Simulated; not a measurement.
**LiNbO3: single-point calculation**

System: LiNbO3 (P4mm, 5 atoms in the cell).
Method: DFT, RPBE, dispersion d4, plane waves, PAW, no spin polarisation.

The structure was made by swapping elements on the sites of another compound; it need not be a known phase. Figures and captions count atoms from 1; the log counts them from 0 in places.

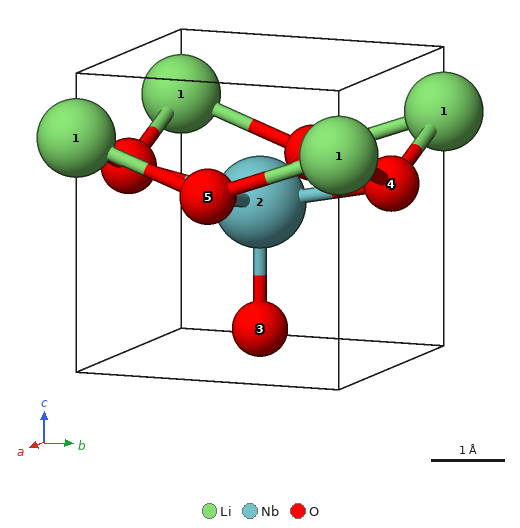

Figure 1. The structure (ball-and-stick view of the cell of the calculation, seen slightly off an axis; atoms are numbered from 1 in the order of the input). Near neighbours in the crystal (not all of them lie inside the picture): Li has 4 O at 2.08 Å; Nb has 6 O at 1.78 to 2.43 Å; O has 2 Nb at 1.78 to 2.43 Å; O has 2 Li at 2.08 Å and 2 Nb at 2.00 Å.

### Summary

```json
{"quantity": "outcome", "value": "converged"}
{"quantity": "space group (tolerance 0.01 Å)", "value": "P4mm (99)"}
{"quantity": "electrons treated", "value": "34"}
{"quantity": "free energy", "value": "−6478.7777 eV"}
{"quantity": "Fermi energy", "value": "6.452 eV"}
{"quantity": "gap on the k-point mesh", "value": "2.05 eV"}
{"quantity": "pressure", "value": "−1.19 GPa"}
{"quantity": "largest force (length of the vector)", "value": "0.195 eV/Å"}
{"quantity": "hardware", "value": "1 thread of Intel Xeon (Granite Rapids), 32 GiB of memory available, shared host"}
{"quantity": "wall time", "value": "4.1 s"}
{"quantity": "peak memory", "value": "0.45 GiB"}
```

### Remarks

Settings chosen away from the usual ones: hamiltonian.xc set to rpbe (from pbe); hamiltonian.dispersion set to d4.

### The input
```yaml
crystal:
  lattice:
    - [3.9206507866, 0.0, 0.0]
    - [0.0, 3.9206507866, 0.0]
    - [0.0, 0.0, 4.2065893675]
  atoms:
    - { symbol: Li, position: [0.0, 0.0, 0.7834725424] }
    - { symbol: Nb, position: [0.5, 0.5, 0.5244228023] }
    - { symbol: O, position: [0.5, 0.5, 0.1015421256] }
    - { symbol: O, position: [0.5, 0.0, 0.6162812648] }
    - { symbol: O, position: [0.0, 0.5, 0.6162812648] }
basis:
  ecutwfc: 420
kpoints:
  mp_grid: { grid: [8, 8, 6] }
hamiltonian:
  xc: rpbe
  dispersion: d4
scf:
  occupations: { method: gaussian, width: 0.02 }
output:
  forces: true
  eigenvalues: true
  stress: true
```

Run as:
```bash
dft run input.yaml --threads 1 --pin off --max-ram 2560MiB --backend cpu --events-out ev --progress --plain --runs-dir out
```

### Output
```
Engine: dft, x86_64-unknown-linux-gnu
Pseudopotentials: kind: paw
Pseudopotential: Li, paw, valence charge 3, recommended cutoff 420 eV (normal), Li.paw
Pseudopotential: Nb, paw, valence charge 13, recommended cutoff 420 eV (normal), Nb.paw
Pseudopotential: O, paw, valence charge 6, recommended cutoff 420 eV (normal), O.paw
Functional definition: RPBE
  parameter kappa = 0.804
  parameter beta = 0.06672455060314922
  exchange = rpbe_x(kappa = kappa, mu = beta*pi^2/3)
  correlation = pbe_c(beta = beta)
Crystal: 5 atoms, lattice volume = 64.662 Å³
Basis set: ecut = 420 eV, 1279 PW (Γ), exchange–correlation on 54×54×60 points (8 copies of the dense FFT grid, shifted against one another)
Bands: 22, of which v1, the nominal top of the filled ones, is band 17 counted from 1 (16 counted from 0)
Symmetry: 8 space group operations
Space group: P4mm (ITA 99), of the structure as read, at distance tolerance 4.0e-5 Å
k-points: 60 of 384 (time reversal used)
Non-local potential: Li, projectors of the file, l = 0: 3, l = 1: 2, l = 2: 1
Non-local potential: Nb, projectors of the file, l = 0: 3, l = 1: 2, l = 2: 2, l = 3: 1
Non-local potential: O, projectors of the file, l = 0: 2, l = 1: 2, l = 2: 1
PAW form: soft (Blöchl's): semilocal exchange-correlation on the pseudo side does not see the compensation charge
PAW frozen core: Nb, regenerated for the run's functional, and the local potential with it (the file was generated under x = pbe(κ = 0.804, μ = 0.2195149727645171), c = pbe(β = 0.06672455060314922))
PAW frozen core: O, regenerated for the run's functional, and the local potential with it (the file was generated under x = pbe(κ = 0.804, μ = 0.2195149727645171), c = pbe(β = 0.06672455060314922))
PAW one-centre angular grid: Li, 110 points (default); XC on 64 Gauss nodes
PAW one-centre angular grid: Nb, 590 points (default); XC on 64 Gauss nodes
PAW one-centre angular grid: O, 110 points (default); XC on 64 Gauss nodes
Initial density: superposition of atomic densities (neutral atoms: chi_scale 0, normalization atom), corrected by the library's trained network
Initial wavefunctions: pseudopotential atomic-orbital guess
Functional: x = rpbe, c = pbe(β = 0.06672455060314922)
SCF iter   1: F=—  HF=-6478.776265 eV  |F-HF|=—  |Δ(HF+E_count)|=         —  Δρ=4.15e-3  dr2=1.10e-2  ethr=1.77e-3  ⟨swp⟩=6.5  Hψ=6315  notcnv=0
preconditioner: auto → Resta (q_TF=auto, 2.451 Å⁻¹)  ε∞=4.9  [insulator: Δε(μ)=2.058 eV  Ē_g=11.471 eV  σ=0.020 eV  W_gap=1.00  n_scr=18 (ndim 8)  ℏωp=22.6 eV  f_vac=0.159  D(μ)=0.00/eV (n_scr^D=0)  ε∞_Penn≈4.9]
SCF iter   2: F=—  HF=-6478.776203 eV  |F-HF|=—  |Δ(HF+E_count)|=   6.19e-5  Δρ=2.30e-3  dr2=2.78e-3  ethr=3.23e-5  ⟨swp⟩=2.4  Hψ=2668  notcnv=0  defer=60
SCF iter   3: F=—  HF=-6478.776873 eV  |F-HF|=—  |Δ(HF+E_count)|=   6.70e-4  Δρ=1.09e-3  dr2=1.19e-3  ethr=8.18e-6  ⟨swp⟩=2.0  Hψ=2033  notcnv=0
automatic band count: iteration 3 solves 21 bands in place of 22: the levels show a gap, and the empty bands left out lie too high to hold charge; the band table lists the bands solved (type scf.n_extra_bands for more)
SCF iter   4: F=—  HF=-6478.777255 eV  |F-HF|=—  |Δ(HF+E_count)|=   3.82e-4  Δρ=2.88e-4  dr2=1.00e-4  ethr=3.51e-6  ⟨swp⟩=2.0  Hψ=1973  notcnv=0
SCF iter   5: F=—  HF=-6478.777422 eV  |F-HF|=—  |Δ(HF+E_count)|=   1.67e-4  Δρ=2.05e-4  dr2=2.70e-5  ethr=2.94e-7  ⟨swp⟩=2.0  Hψ=1938  notcnv=0
SCF iter   6: F=—  HF=-6478.777682 eV  |F-HF|=—  |Δ(HF+E_count)|=   2.60e-4  Δρ=1.59e-4  dr2=1.54e-5  ethr=7.95e-8  ⟨swp⟩=2.0  Hψ=1992  notcnv=0
SCF iter   7: F=—  HF=-6478.777685 eV  |F-HF|=—  |Δ(HF+E_count)|=   2.30e-6  Δρ=5.24e-5  dr2=1.79e-6  ethr=4.52e-8  ⟨swp⟩=2.0  Hψ=1555  notcnv=0
SCF iter   8: F=-6478.777686 eV  HF=-6478.777686 eV  |F-HF|=6.02e-8  |Δ(HF+E_count)|=   1.16e-6  Δρ=1.10e-5  dr2=8.13e-8  ethr=2.94e-10  ⟨swp⟩=3.8  Hψ=5641  notcnv=0
SCF 1 converged in 8 iterations: F = -6478.777686 eV  dr2 = 8.13e-8
  greatest PAW one-centre occupation: 1.000 electrons in one spin orbital (limit 2), on the Li atom at site 0 (counted from 0), in its partial waves of l = 0
SCF converged after 8 iterations
Free energy (F): -6478.777686 eV
Harris-Foulkes:  -6478.777686 eV  (|F-HF|=6.02e-8)
Internal energy: -6478.777686 eV  (E = F + TS)
E sigma→0 (E₀):  -6478.777686 eV
Fermi energy:    6.452152 eV
--- Per-component energies (eV) ---
  E_band       = -336.105637
  E_kinetic    = 943.011369
  E_local      = -2692.375559  (includes V_loc(G=0)·N_el)
  E_nonlocal   = 221.769362
  E_hartree    = 962.631362
  E_xc         = -410.215740
  E_vxc        = -510.821759  (∫ρ·V_xc dr)
  E_paw        = -3578.222465  (= ΣΔE_a)
  E_vpaw       = -222.959631  (= ΣTr[D̂ρ^β])
  E_aug_tail   = 0.007271  (compensation charges beyond the density's cutoff)
  E_ewald      = -1923.828030
  E_disp       = -1.406624  (pairwise vdW)
  E_core_change = -0.148632  (= ΣΔE_core)
  E_smearing   = -0.000000  (= −TS)
  E_closure    = 0.000000  (closes the sum)
  Σ components = -6478.777686   (vs F -6478.777686, Δ=0.00e0)
--- Forces (eV/Å), atoms counted from 1 ---
  atom   1  Li     0.00000000     0.00000000     0.06305982
  atom   2  Nb     0.00000000     0.00000000    -0.19541780
  atom   3  O     -0.00000000     0.00000000     0.11952067
  atom   4  O     -0.00000000     0.00000000     0.00644749
  atom   5  O      0.00000000     0.00000000     0.00644749
  max |Σ_I F_I| component: 5.77e-5 eV/Å
--- Stress (GPa, compression-positive) ---
       -1.121661       0.000000      -0.000000
        0.000000      -1.121661       0.000000
       -0.000000       0.000000      -1.324795
  P = ⅓ Tr σ = -1.1894 GPa (-11.894 kbar)
--- Band table (eV; the first three rows and the last of 60) ---
  k-point 0: bands = ["-49.0330", "-38.5437", "-25.3309", "-25.1415", "-25.1415", "-11.7834", "-11.3204", "-10.6354", "2.4880", "2.4880", "3.1817", "3.8071", "3.8071", "4.1674", "4.1899", "4.5129", "4.5129", "7.4749", "9.7282", "9.7282", "10.9047"]
  k-point 1: bands = ["-49.0328", "-38.5437", "-25.3477", "-25.1409", "-25.1409", "-11.7544", "-11.3180", "-10.5084", "2.3575", "2.3575", "2.5166", "3.7791", "3.7791", "4.1115", "4.1231", "4.6134", "4.6134", "7.4833", "9.9733", "9.9733", "11.1921"]
  k-point 2: bands = ["-49.0323", "-38.5436", "-25.3809", "-25.1398", "-25.1398", "-11.7078", "-11.3134", "-10.2234", "1.3961", "2.1245", "2.1245", "3.7555", "3.7555", "3.9118", "4.0375", "4.7569", "4.7569", "7.5003", "10.4927", "10.4927", "11.7720"]
  k-point 59: bands = ["-49.0261", "-38.5424", "-25.3816", "-25.2926", "-25.2926", "-10.5179", "-10.5179", "-10.0227", "0.5989", "0.8326", "1.0727", "1.4756", "1.7964", "1.7964", "5.3153", "5.4210", "5.4210", "10.5292", "10.7603", "10.7603", "12.9951"]
```

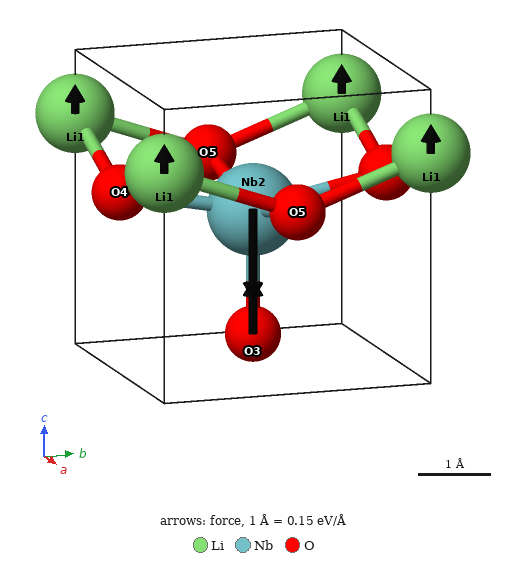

Figure 2. Forces on the atoms as black arrows (ball-and-stick view of the cell of the calculation, seen slightly off an axis; atoms are numbered from 1 in the order of the input); the smallest are left out. The largest act on Nb2 (0.20 eV/Å); O3 (0.12 eV/Å); Li1 (0.06 eV/Å). The geometry is not a stationary point of this energy.
